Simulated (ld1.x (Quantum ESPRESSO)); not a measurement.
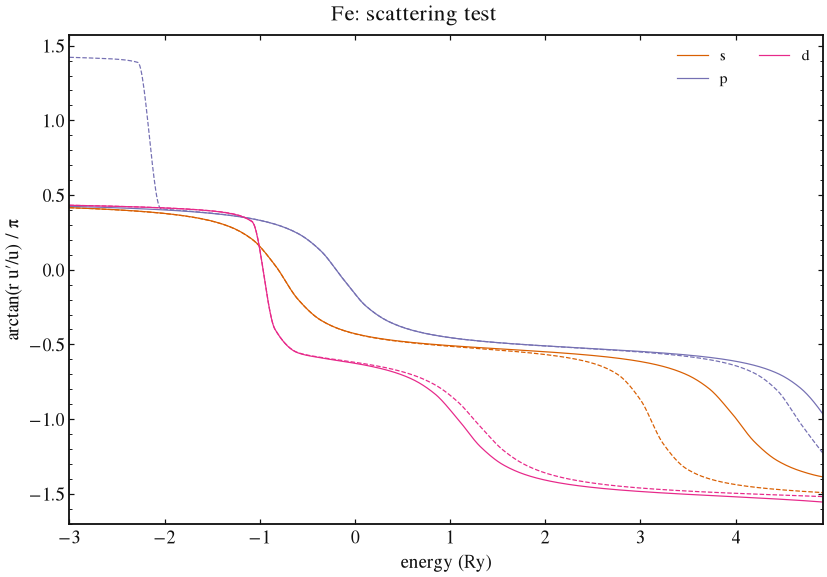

*Unwrapped phase arctan(r u′/u) in units of π against energy, all-electron (solid) and pseudo (dashed); the pseudo phase is matched to the all-electron one at the reference energy. Here u = r R(r). A near-vertical step is a level narrower than the spacing of the points behind the curves.*

- Ghost states: Going away from the reference energies, the phases part by more than π/2 in: s at about 3.2 Ry (above its reference energy, pseudo phase lower); p at about -2.2 Ry (below its reference energy, pseudo phase higher, at the flagged ghost). Such a step is either a state that only one of the two atoms has or an ordinary level shifted in energy. The separate test gives: ghost states below the valence levels: s at -127.8 eV, p at -30.0 eV. The other bound ghosts lie below the range of the plot.
- Range over which the phases agree within 0.05 rad: s: up to about 1.9 Ry; p: between about -2.1 and 3.7 Ry; d: up to about 0.4 Ry.
- First channel to depart above its reference energy: the d channel: its phase error passes 0.05 rad 1.2 Ry above its reference energy, against 2.5 Ry for s.

# Fe: pseudopotential generation (part 1 of 2)

System: iron (Fe, Z = 26), core [Ar], reference valence 3d6 4s1.5 4p0 (an ion of charge +0.5), valence charge 8.
Method: TM potential, Wu–Cohen, scalar-relativistic, made with ld1.x (Quantum ESPRESSO) 7.5.

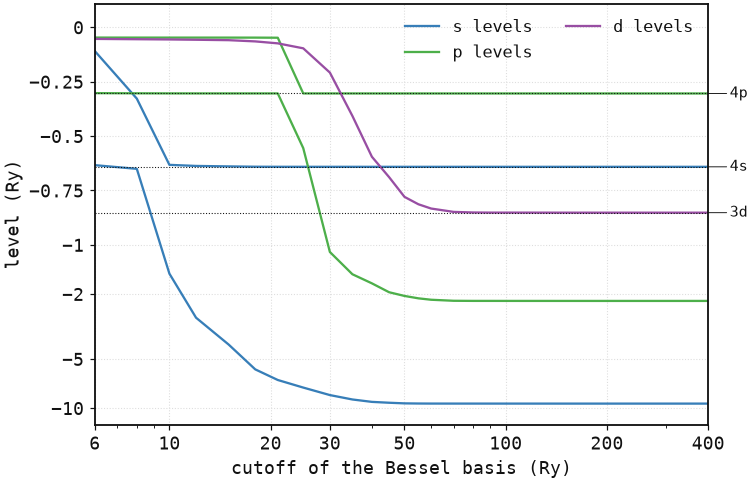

*The pseudo-atom Hamiltonian at the reference potential is diagonalised in spherical Bessel functions (20 bohr box) up to the cutoff. Curves: the lowest levels of each channel that holds a bound state. Dotted lines: the all-electron valence levels.*

- Ghost states: below the valence levels: s at -127.8 eV, p at -30.0 eV. A ghost is a state of the pseudo-atom that lies below a valence level of its channel, or is bound in a channel without one, and matches no all-electron valence level; bound levels above the valence ones can be real empty states. In Ry: s -9.40, p -2.21.
- Onset of the ghost: the lowest s curve lies clearly below the lowest valence level of its channel from about 10 Ry on and ends at -9.40 Ry.
- All-electron valence levels: 4s: -0.64 Ry; 4p: -0.30 Ry; 3d: -0.85 Ry.

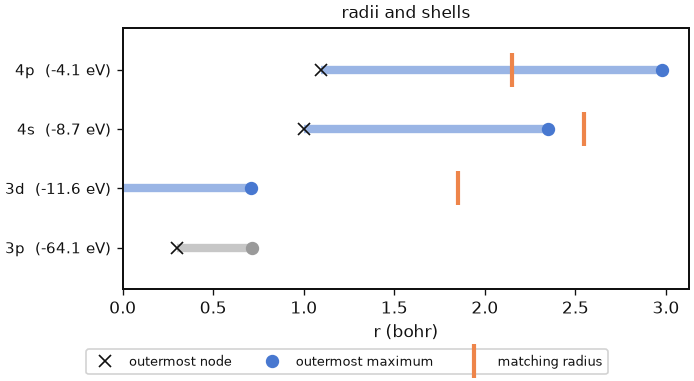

*Outer shells of the all-electron reference atom: each bar runs from the outermost node (or the nucleus) to the outermost maximum of u(r); the tick is the radius chosen for the pseudo-wave. Shells without a tick have no pseudo-wave of their own. Levels, nodes and maxima are from ld1.x, scalar-relativistic.*

- Radii against the shells: 3d: 1.85 bohr, outside the maximum; 4s: 2.55 bohr, outside the maximum; 4p: 2.15 bohr, between node and maximum.

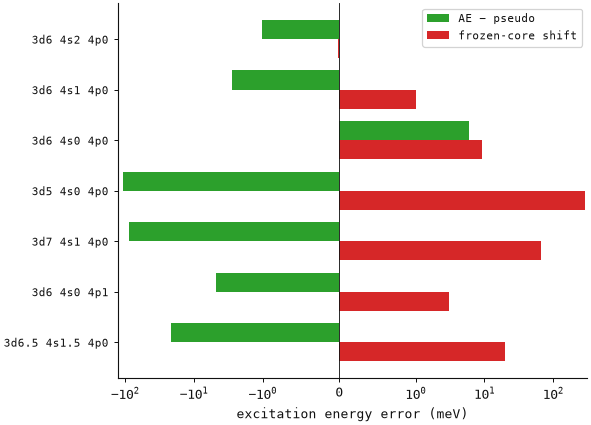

*Errors, all-electron minus pseudo, of the energies of valence configurations relative to the unpolarised reference 3d6 4s1.5 4p0. The frozen-core shift is the all-electron excitation energy with the core held at its reference shape less the relaxed one.*

- Worst configuration: 3d5 4s0 4p0 (charge +3): the error is -110 meV on an all-electron energy of +55.57 eV relative to the reference, or 0.2 %.
- Errors in meV: 3d6 4s2 4p0: -1.0; 3d6 4s1 4p0: -2.8; 3d6 4s0 4p0: +6.0; 3d5 4s0 4p0: -110; 3d7 4s1 4p0: -88; 3d6 4s0 4p1: -4.8; 3d6.5 4s1.5 4p0: -22. The potential isn't sound: its ghost test gives ghost states below the valence levels: s at -127.8 eV, p at -30.0 eV.

These pictures come from the run below.

## Input file
```
 &input
   title='Fe', zed=26., rel=1, dft='WC', iswitch=3,
   config='[Ar] 3d6 4s1.5 4p0',
   nld=3, rlderiv=2.75, eminld=-3.0, emaxld=5.0, deld=0.02
 /
 &inputp
   pseudotype=2, tm=.true., lloc=2,
   nlcc=.false.,
   file_pseudopw='Fe.UPF', file_wfcaegen='ae.wfc', file_wfcncgen='nc.wfc', file_beta='beta', file_chi='chi'
 /
3
4S  1  0   1.50   0.00  2.55  2.55  0.0
4P  2  1   0.00   0.00  2.15  2.15  0.0
3D  3  2   6.00   0.00  1.85  1.85  0.0
 &test
   configts(1)='3d6 4s1.5 4p0'
 /
```

## Input of the test run
```
 &input
   title='Fe', zed=26., rel=1, dft='WC', iswitch=2,
   config='[Ar] 3d6 4s1.5 4p0'
 /
 &test
   file_pseudo='Fe.UPF', nconf=8,
   configts(1)='3d6 4s1.5 4p0',
   configts(2)='3d6 4s2 4p0',
   configts(3)='3d6 4s1 4p0',
   configts(4)='3d6 4s0 4p0',
   configts(5)='3d5 4s0 4p0',
   configts(6)='3d7 4s1 4p0',
   configts(7)='3d6 4s0 4p1',
   configts(8)='3d6.5 4s1.5 4p0'
 /
```

Launched with:
```bash
ld1.x < Fe.in > Fe.out
```

## The program's output
```
     Program LD1 v.7.5
     --------------------------- All-electron run ----------------------------

     Fe
     scalar relativistic calculation

     atomic number is 26.00
     dft =WC   lsd =0 sic =0 latt =0  beta=0.20 tr2=1.0E-14
     Exchange-correlation= WC
                           (   1   4  11   4   0   0   0)
     mesh =1191 r(mesh) = 101.18024 a.u. xmin = -7.00 dx = 0.01250
     1 Ry =  13.60569312 eV, c = 137.03599908

     n l     nl                  e(Ry)          e(Ha)          e(eV)
     1 0     1S 1( 2.00)      -514.5550      -257.2775     -7000.8768
     2 0     2S 1( 2.00)       -60.5134       -30.2567      -823.3271
     2 1     2P 1( 6.00)       -51.6336       -25.8168      -702.5105
     3 0     3S 1( 2.00)        -7.1951        -3.5976       -97.8944
     3 1     3P 1( 6.00)        -4.7081        -2.3540       -64.0567
     3 2     3D 1( 6.00)        -0.8523        -0.4261       -11.5956
     4 0     4S 1( 1.50)        -0.6415        -0.3208        -8.7283
     4 1     4P 1( 0.00)        -0.3044        -0.1522        -4.1422

     final scf error:  9.1E-15 reached in  29 iterations

     Etot =   -2543.823038 Ry,   -1271.911519 Ha,  -34610.475609 eV

     Ekin =    2574.238951 Ry,    1287.119475 Ha,   35024.305192 eV
     Encl =   -6076.694204 Ry,   -3038.347102 Ha,  -82677.636544 eV
     Eh   =    1068.706724 Ry,     534.353362 Ha,   14540.495721 eV
     Exc  =    -110.074508 Ry,     -55.037254 Ha,   -1497.639978 eV

     normalization and overlap integrals

     s(1S/1S) =  1.000000  <r> =   0.0585  <r2> =    0.0046  r(max) =   0.0385
     s(2S/2S) =  1.000000  <r> =   0.2671  <r2> =    0.0842  r(max) =   0.2213
     s(2P/2P) =  1.000000  <r> =   0.2356  <r2> =    0.0682  r(max) =   0.1790
     s(3S/3S) =  1.000000  <r> =   0.8112  <r2> =    0.7602  r(max) =   0.6990
     s(3P/3P) =  1.000000  <r> =   0.8581  <r2> =    0.8696  r(max) =   0.7167
     s(3D/3D) =  1.000000  <r> =   1.1270  <r2> =    1.7007  r(max) =   0.7078
     s(4S/4S) =  1.000000  <r> =   2.8127  <r2> =    9.1183  r(max) =   2.3500
     s(4P/4P) =  1.000000  <r> =   3.7632  <r2> =   16.6093  r(max) =   2.9799

     ------------------------ End of All-electron run ------------------------

     --------------------- Generating NC pseudopotential ---------------------

      Generating local pot.: lloc=2, matching radius rcloc =   1.8500

      Wfc   4S  rcut= 2.565  Using Troullier-Martins method

      Wfc   4P  rcut= 2.153  Using Troullier-Martins method

     ------------------- End of pseudopotential generation -------------------

     --------------------------- All-electron run ----------------------------

     Fe
     scalar relativistic calculation

     atomic number is 26.00
     dft =WC   lsd =0 sic =0 latt =0  beta=0.20 tr2=1.0E-14
     Exchange-correlation= WC
                           (   1   4  11   4   0   0   0)
     mesh =1191 r(mesh) = 101.18024 a.u. xmin = -7.00 dx = 0.01250
     1 Ry =  13.60569312 eV, c = 137.03599908

     n l     nl                  e(Ry)          e(Ha)          e(eV)
     1 0     1S 1( 2.00)      -514.5550      -257.2775     -7000.8768
     2 0     2S 1( 2.00)       -60.5134       -30.2567      -823.3271
     2 1     2P 1( 6.00)       -51.6336       -25.8168      -702.5105
     3 0     3S 1( 2.00)        -7.1951        -3.5976       -97.8944
     3 1     3P 1( 6.00)        -4.7081        -2.3540       -64.0567
     3 2     3D 1( 6.00)        -0.8523        -0.4261       -11.5956
     4 0     4S 1( 1.50)        -0.6415        -0.3208        -8.7283
     4 1     4P 1( 0.00)        -0.3044        -0.1522        -4.1422

     final scf error:  9.1E-15 reached in  29 iterations

     Etot =   -2543.823038 Ry,   -1271.911519 Ha,  -34610.475609 eV

     Ekin =    2574.238951 Ry,    1287.119475 Ha,   35024.305192 eV
     Encl =   -6076.694204 Ry,   -3038.347102 Ha,  -82677.636544 eV
     Eh   =    1068.706724 Ry,     534.353362 Ha,   14540.495721 eV
     Exc  =    -110.074508 Ry,     -55.037254 Ha,   -1497.639978 eV

     normalization and overlap integrals

     s(1S/1S) =  1.000000  <r> =   0.0585  <r2> =    0.0046  r(max) =   0.0385
     s(2S/2S) =  1.000000  <r> =   0.2671  <r2> =    0.0842  r(max) =   0.2213
     s(2P/2P) =  1.000000  <r> =   0.2356  <r2> =    0.0682  r(max) =   0.1790
     s(3S/3S) =  1.000000  <r> =   0.8112  <r2> =    0.7602  r(max) =   0.6990
     s(3P/3P) =  1.000000  <r> =   0.8581  <r2> =    0.8696  r(max) =   0.7167
     s(3D/3D) =  1.000000  <r> =   1.1270  <r2> =    1.7007  r(max) =   0.7078
     s(4S/4S) =  1.000000  <r> =   2.8127  <r2> =    9.1183  r(max) =   2.3500
     s(4P/4P) =  1.000000  <r> =   3.7632  <r2> =   16.6093  r(max) =   2.9799

     ------------------------ End of All-electron run ------------------------

     Computing logarithmic derivative in   2.74745
     Computing logarithmic derivative in   2.74745
     Computing the partial wave expansion
     R is outside the sphere for l=    0 j= 0.00
     R is outside the sphere for l=    1 j= 0.00
       no projector for channel:   2

     ---------------------- Testing the pseudopotential ----------------------

     Fe
     scalar relativistic calculation

     atomic number is 26.00   valence charge is  8.00
     dft =WC   lsd =0 sic =0 latt =0  beta=0.20 tr2=1.0E-14
     mesh =1191 r(mesh) = 101.18024 xmin = -7.00 dx = 0.01250

     n l     nl             e AE (Ry)        e PS (Ry)    De AE-PS (Ry)
     3 2     3D   1( 6.00)       -0.85226       -0.85226        0.00000
     1 0     4S   1( 1.50)       -0.64152       -0.64152        0.00000
     2 1     4P   1( 0.00)       -0.30445       -0.30445       -0.00000

     eps = 4.7E-15  iter = 27

     Etot =   -2543.823038 Ry,   -1271.911519 Ha,  -34610.475609 eV
     Etotps =   -39.726613 Ry,     -19.863307 Ha,    -540.508109 eV

     Ekin =      59.112233 Ry,      29.556117 Ha,     804.262904 eV
     Encl =    -127.965339 Ry,     -63.982669 Ha,   -1741.057131 eV
     Ehrt =      35.918740 Ry,      17.959370 Ha,     488.699349 eV
     Ecxc =      -7.535973 Ry,      -3.767987 Ha,    -102.532139 eV
     Epseu=       0.743726 Ry,       0.371863 Ha,      10.118908 eV

     ---------------------- End of pseudopotential test ----------------------
```

## Output of the test run (extracts)
```
     ---------------------- Testing the pseudopotential ----------------------

     Fe
     scalar relativistic calculation

     atomic number is 26.00   valence charge is  8.00
     dft =WC   lsd =0 sic =0 latt =0  beta=0.20 tr2=1.0E-14
     mesh =1191 r(mesh) = 101.18024 xmin = -7.00 dx = 0.01250

     n l     nl             e AE (Ry)        e PS (Ry)    De AE-PS (Ry)
     3 2     3D   1( 6.00)       -0.85226       -0.85226        0.00000
     1 0     4S   1( 1.50)       -0.64152       -0.64152        0.00000
     2 1     4P   1( 0.00)       -0.30445       -0.30445       -0.00000

     eps = 4.6E-15  iter = 27

     Etot =   -2543.823038 Ry,   -1271.911519 Ha,  -34610.475609 eV
     Etotps =   -39.726613 Ry,     -19.863307 Ha,    -540.508109 eV

     Ekin =      59.112233 Ry,      29.556117 Ha,     804.262904 eV
     Encl =    -127.965339 Ry,     -63.982669 Ha,   -1741.057131 eV
     Ehrt =      35.918740 Ry,      17.959370 Ha,     488.699349 eV
     Ecxc =      -7.535973 Ry,      -3.767987 Ha,    -102.532139 eV
     Epseu=       0.743726 Ry,       0.371863 Ha,      10.118908 eV

     ---------------------- End of pseudopotential test ----------------------

     ---------------------- Testing the pseudopotential ----------------------

     Fe
     scalar relativistic calculation

     atomic number is 26.00   valence charge is  8.00
     dft =WC   lsd =0 sic =0 latt =0  beta=0.20 tr2=1.0E-14
     mesh =1191 r(mesh) = 101.18024 xmin = -7.00 dx = 0.01250

     n l     nl             e AE (Ry)        e PS (Ry)    De AE-PS (Ry)
     3 2     3D   1( 6.00)       -0.55393       -0.55463        0.00070
     1 0     4S   1( 2.00)       -0.39138       -0.39105       -0.00033
     2 1     4P   1( 0.00)       -0.09445       -0.09421       -0.00024

     eps = 5.9E-15  iter = 41

     Etot =   -2544.080490 Ry,   -1272.040245 Ha,  -34613.978433 eV
     Etotps =   -39.983991 Ry,     -19.991995 Ha,    -544.009908 eV
     dEtot_ae =      -0.257453 Ry
     dEtot_ps =      -0.257377 Ry,   Delta E=      -0.000075 Ry

     Ekin =      58.796589 Ry,      29.398295 Ha,     799.968349 eV
     Encl =    -130.130058 Ry,     -65.065029 Ha,   -1770.509638 eV
     Ehrt =      38.200038 Ry,      19.100019 Ha,     519.737999 eV
     Ecxc =      -7.716055 Ry,      -3.858028 Ha,    -104.982278 eV
     Epseu=       0.865495 Ry,       0.432748 Ha,      11.775660 eV

     ---------------------- End of pseudopotential test ----------------------
```

(Continued in part 2.) Outcome of the run: generated, with a ghost state.

Run time: the run behind this took 3.2 s of wall time on one thread (processor not recorded).
